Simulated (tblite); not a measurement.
## Run report: C2H5FSSi, geometry relaxation

C2H5FSSi, SMILES CC(=S)[SiH2]F, computed with GFN2-xTB geometry optimisation, gas phase (tblite 0.8.0).

It belongs to a series of runs on one base structure; here: H on Si replaced by C(S)CH3.

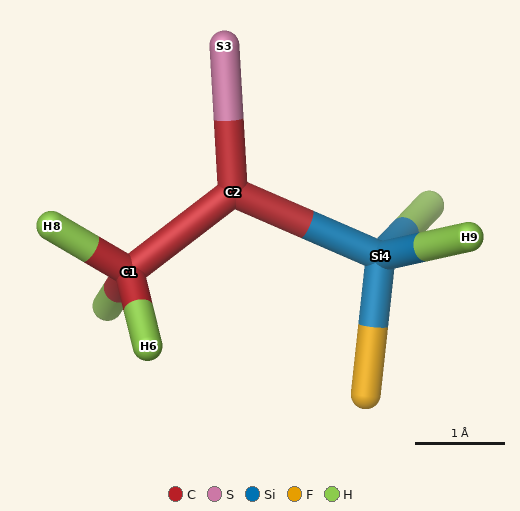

Fig. 1: The starting structure (stick view, seen at a tilt; atoms are numbered from 1 in the order of the input). Bond lengths as drawn: C–C 1.49 Å, C–H 1.09 to 1.10 Å, C–S 1.68 Å, C–Si 1.88 Å, F–Si 1.59 Å and H–Si 1.49 to 1.50 Å.

### The input
```
{"job": {"kind": "relax", "xc": "GFN2-xTB", "basis": "xTB"}, "charge": 0, "multiplicity": 1}
C     -1.356700     0.096200    -0.522100
C     -0.360900    -0.301200     0.506000
S     -0.781000    -1.046300     1.956200
Si     1.457500     0.064600     0.202800
F      1.596600     0.787500    -1.205100
H     -1.070300    -0.278300    -1.507100
H     -1.423500     1.194600    -0.571400
H     -2.356300    -0.287000    -0.292200
H      2.279400    -1.188900     0.162900
H      2.024100     0.963500     1.247500
```

The first line tells a small driver script what to run in tblite; the rest is the geometry in Å.

Machine: 1 CPU thread, shared host.

Command:
```bash
OMP_NUM_THREADS=1 python <driver script> task.json out
```

### What the program printed
```
step      E/eV     max force
  0    -450.75560    1.817
  1    -450.84545    0.572
  2    -450.86104    0.441
  3    -450.87021    0.281
  4    -450.87479    0.211
  5    -450.87721    0.152
  6    -450.87892    0.123
  7    -450.88074    0.139
  8    -450.88198    0.098
  9    -450.88282    0.076
 10    -450.88342    0.066
 11    -450.88383    0.077
 12    -450.88407    0.056
 13    -450.88418    0.029
 14    -450.88426    0.029
 15    -450.88436    0.029
 16    -450.88449    0.040
 17    -450.88463    0.031
 18    -450.88473    0.025
 19    -450.88477    0.021
 20    -450.88480    0.019
 21    -450.88484    0.021
 22    -450.88490    0.020
 23    -450.88495    0.023
 24    -450.88498    0.023
 25    -450.88502    0.023
 26    -450.88507    0.024
 27    -450.88514    0.026
 28    -450.88521    0.022
 29    -450.88525    0.018
 30    -450.88528    0.021
 31    -450.88532    0.024
 32    -450.88538    0.024
 33    -450.88543    0.016
 34    -450.88546    0.013
 35    -450.88548    0.017
 36    -450.88550    0.020
 37    -450.88554    0.019
 38    -450.88557    0.017
 39    -450.88559    0.014
 40    -450.88562    0.018
 41    -450.88566    0.028
 42    -450.88572    0.032
 43    -450.88579    0.023
 44    -450.88583    0.015
 45    -450.88586    0.015
 46    -450.88589    0.022
 47    -450.88595    0.031
 48    -450.88604    0.034
 49    -450.88613    0.027
 50    -450.88619    0.021
 51    -450.88624    0.020
 52    -450.88627    0.014
 53    -450.88628    0.010
 54    -450.88630    0.008
```

### Trajectory as extended XYZ (Å, eV, eV/Å), 10 of the 55 frames kept, from step=0 to step=54
```
10
Properties=species:S:1:pos:R:3:forces:R:3 step=0 energy=-450.75560
C    -1.3567    0.0962   -0.5221   -0.4910  -0.0600   0.2360
C    -0.3609   -0.3012    0.5060   -0.4590  -0.5770   1.1740
S    -0.7810   -1.0463    1.9562    0.3080   0.7910  -1.6060
Si    1.4575    0.0646    0.2028    1.0960  -0.6240   1.2660
F     1.5966    0.7875   -1.2051   -0.0170   0.2570  -0.5130
H    -1.0703   -0.2783   -1.5071    0.1260   0.1410   0.0730
H    -1.4235    1.1946   -0.5714    0.1560  -0.3160  -0.0490
H    -2.3563   -0.2870   -0.2922    0.1350   0.0460   0.0630
H     2.2794   -1.1889    0.1629   -0.5050   0.5800  -0.1370
H     2.0241    0.9635    1.2475   -0.3480  -0.2380  -0.5080
10
Properties=species:S:1:pos:R:3:forces:R:3 step=6 energy=-450.87892
C    -1.3660    0.0866   -0.5090    0.0160   0.0310  -0.0350
C    -0.3524   -0.2972    0.5067   -0.0930  -0.0500   0.0640
S    -0.7875   -1.0235    1.9014   -0.0270  -0.0190   0.0090
Si    1.4897    0.0485    0.2380    0.0670  -0.0330   0.0720
F     1.5916    0.7798   -1.1921    0.0100   0.0340  -0.0680
H    -1.0571   -0.2663   -1.4916    0.0060  -0.0380  -0.0550
H    -1.4072    1.1748   -0.5722   -0.0020   0.0480   0.0050
H    -2.3606   -0.2921   -0.2739    0.0890  -0.0090   0.0580
H     2.2550   -1.1797    0.1419   -0.0330  -0.0570  -0.0640
H     2.0033    0.9736    1.2283   -0.0330   0.0930   0.0150
10
Properties=species:S:1:pos:R:3:forces:R:3 step=12 energy=-450.88407
C    -1.3561    0.0895   -0.5107    0.0110  -0.0090   0.0210
C    -0.3499   -0.3002    0.5120    0.0020   0.0020   0.0080
S    -0.8034   -1.0291    1.8997   -0.0050  -0.0060  -0.0090
Si    1.4972    0.0467    0.2469   -0.0530   0.0090  -0.0150
F     1.5935    0.7773   -1.1875    0.0100   0.0070  -0.0080
H    -1.0550   -0.2702   -1.4954    0.0090   0.0040   0.0260
H    -1.4025    1.1788   -0.5730    0.0250  -0.0160  -0.0030
H    -2.3430   -0.2945   -0.2588   -0.0020   0.0100  -0.0130
H     2.2400   -1.1930    0.1194    0.0030  -0.0110  -0.0050
H     1.9881    0.9994    1.2250    0.0000   0.0110  -0.0010
10
Properties=species:S:1:pos:R:3:forces:R:3 step=18 energy=-450.88473
C    -1.3533    0.0884   -0.5065    0.0020   0.0030  -0.0070
C    -0.3525   -0.3024    0.5185    0.0150  -0.0060  -0.0030
S    -0.8089   -1.0369    1.9016    0.0050  -0.0080   0.0050
Si    1.4916    0.0492    0.2437    0.0080   0.0030   0.0030
F     1.5967    0.7804   -1.1907   -0.0170  -0.0090   0.0160
H    -1.0475   -0.2731   -1.4882    0.0080  -0.0190  -0.0070
H    -1.3898    1.1770   -0.5736   -0.0010   0.0140   0.0040
H    -2.3433   -0.2903   -0.2609   -0.0150   0.0130  -0.0020
H     2.2330   -1.1924    0.1141   -0.0040   0.0080  -0.0010
H     1.9829    1.0050    1.2194   -0.0010  -0.0010  -0.0060
10
Properties=species:S:1:pos:R:3:forces:R:3 step=24 energy=-450.88498
C    -1.3514    0.0889   -0.5063   -0.0030   0.0000   0.0020
C    -0.3527   -0.3054    0.5200   -0.0050   0.0040   0.0070
S    -0.8078   -1.0429    1.9018   -0.0050  -0.0080   0.0010
Si    1.4900    0.0499    0.2453    0.0100  -0.0010   0.0000
F     1.5897    0.7799   -1.1893   -0.0120   0.0020  -0.0050
H    -1.0430   -0.2801   -1.4850   -0.0100   0.0100  -0.0020
H    -1.3830    1.1780   -0.5738    0.0150  -0.0030  -0.0170
H    -2.3455   -0.2817   -0.2639    0.0020  -0.0040   0.0060
H     2.2309   -1.1910    0.1118    0.0060   0.0010   0.0050
H     1.9819    1.0091    1.2168    0.0010  -0.0010   0.0030
10
Properties=species:S:1:pos:R:3:forces:R:3 step=30 energy=-450.88528
C    -1.3486    0.0898   -0.5050    0.0020   0.0020  -0.0020
C    -0.3530   -0.3077    0.5240   -0.0090  -0.0060  -0.0100
S    -0.8091   -1.0546    1.9006   -0.0090   0.0030  -0.0120
Si    1.4893    0.0507    0.2477   -0.0090  -0.0010  -0.0010
F     1.5725    0.7796   -1.1887    0.0050   0.0040  -0.0060
H    -1.0436   -0.2856   -1.4825   -0.0020  -0.0110   0.0070
H    -1.3672    1.1786   -0.5829   -0.0010  -0.0030   0.0060
H    -2.3466   -0.2713   -0.2632    0.0140   0.0080   0.0130
H     2.2333   -1.1885    0.1121    0.0060   0.0080   0.0040
H     1.9818    1.0135    1.2154    0.0020  -0.0040   0.0010
10
Properties=species:S:1:pos:R:3:forces:R:3 step=36 energy=-450.88550
C    -1.3459    0.0911   -0.5047   -0.0020  -0.0020   0.0020
C    -0.3539   -0.3115    0.5244    0.0160   0.0000   0.0020
S    -0.8155   -1.0637    1.8958   -0.0020  -0.0030   0.0020
Si    1.4872    0.0520    0.2477    0.0020   0.0040  -0.0030
F     1.5624    0.7806   -1.1897    0.0090  -0.0030   0.0090
H    -1.0455   -0.2946   -1.4792   -0.0070  -0.0070  -0.0070
H    -1.3545    1.1790   -0.5886    0.0000   0.0080  -0.0030
H    -2.3450   -0.2602   -0.2567   -0.0200   0.0020   0.0010
H     2.2379   -1.1828    0.1140    0.0060  -0.0010  -0.0030
H     1.9817    1.0148    1.2144   -0.0040   0.0020   0.0000
10
Properties=species:S:1:pos:R:3:forces:R:3 step=42 energy=-450.88572
C    -1.3471    0.0917   -0.5039   -0.0050   0.0020  -0.0040
C    -0.3527   -0.3152    0.5229   -0.0310   0.0010  -0.0060
S    -0.8193   -1.0722    1.8904    0.0180  -0.0010  -0.0010
Si    1.4883    0.0522    0.2488    0.0040  -0.0080   0.0070
F     1.5645    0.7815   -1.1875    0.0050   0.0070  -0.0100
H    -1.0570   -0.3061   -1.4776   -0.0070   0.0080   0.0110
H    -1.3447    1.1798   -0.5961    0.0050  -0.0200  -0.0050
H    -2.3501   -0.2471   -0.2492    0.0240   0.0090   0.0010
H     2.2481   -1.1773    0.1142   -0.0060   0.0000   0.0020
H     1.9790    1.0173    1.2154   -0.0070   0.0020   0.0040
10
Properties=species:S:1:pos:R:3:forces:R:3 step=48 energy=-450.88604
C    -1.3471    0.0932   -0.5026    0.0030   0.0040   0.0050
C    -0.3546   -0.3228    0.5211    0.0330  -0.0060  -0.0060
S    -0.8163   -1.0961    1.8809    0.0040   0.0020  -0.0040
Si    1.4865    0.0536    0.2510   -0.0070   0.0110  -0.0100
F     1.5629    0.7852   -1.1850    0.0000  -0.0020   0.0040
H    -1.0770   -0.3290   -1.4711   -0.0010  -0.0140  -0.0030
H    -1.3149    1.1772   -0.6171    0.0020   0.0280  -0.0030
H    -2.3550   -0.2134   -0.2329   -0.0170  -0.0130   0.0030
H     2.2586   -1.1678    0.1155   -0.0110  -0.0060   0.0070
H     1.9658    1.0247    1.2176   -0.0060  -0.0040   0.0060
10
Properties=species:S:1:pos:R:3:forces:R:3 step=54 energy=-450.88630
C    -1.3491    0.0947   -0.5024   -0.0010   0.0000  -0.0030
C    -0.3515   -0.3249    0.5150   -0.0020   0.0070   0.0020
S    -0.8071   -1.1026    1.8744    0.0000  -0.0040  -0.0030
Si    1.4879    0.0557    0.2493   -0.0010   0.0010   0.0010
F     1.5714    0.7886   -1.1852    0.0010   0.0010   0.0020
H    -1.0914   -0.3401   -1.4692   -0.0020  -0.0010   0.0020
H    -1.3072    1.1781   -0.6267   -0.0020  -0.0040   0.0000
H    -2.3579   -0.2024   -0.2223    0.0040   0.0010   0.0000
H     2.2587   -1.1671    0.1204   -0.0020   0.0000   0.0010
H     1.9551    1.0245    1.2242    0.0040   0.0000  -0.0020
```

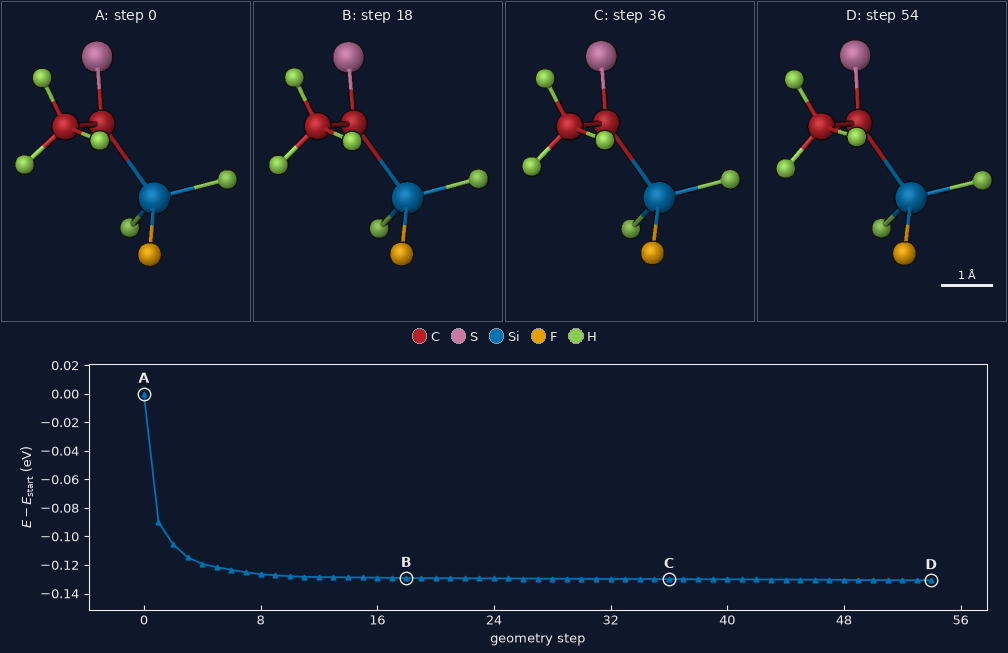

Fig. 2: Frames of the relaxation (ball-and-stick view, seen at a tilt) above the curves, on which the letters mark them (steps are counted from 0).

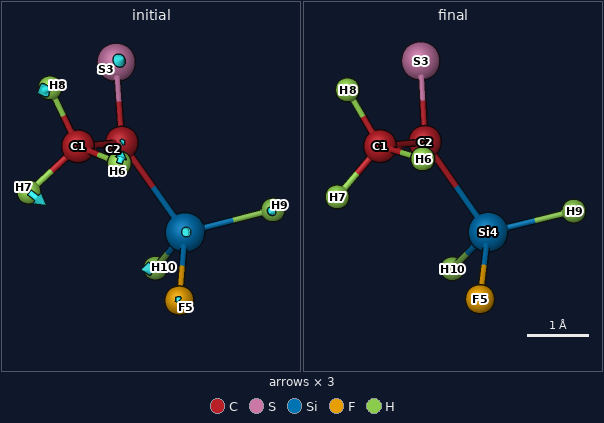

Fig. 3: Before (left) and after (right) the relaxation, at one scale (ball-and-stick view, seen at a tilt). The teal arrows give the displacements, magnified 3 times. Over 54 geometry steps the energy falls by 0.131 eV. The largest force component goes from 1.6 to 0.007 eV/Å. H7 moves most after the best rigid fit: 0.13 Å. By element the largest moves are H 0.13 Å, S 0.10 Å, Si 0.06 Å, F 0.03 Å, C 0.03 Å. Among the contacts that change: C2–S3 1.684 → 1.631 Å, Si4–H9 1.499 → 1.451 Å, Si4–H10 1.490 → 1.452 Å, Si4–F5 1.589 → 1.613 Å. Among the angles that change: H9–Si4–H10 108.3° → 116.8°, C2–Si4–F5 108.4° → 105.4°. (Atoms are counted from 1 in the order of the input.)

### Results in brief

| quantity | value |
| --- | --- |
| outcome | converged |
| total energy | −450.8863 eV |
| peak memory | 0.18 GiB |

The GFN2-xTB geometry optimisation behind this (10 atoms in its input) took 0.43 s on one thread of Arm Neoverse N1. The machine was shared with other jobs.
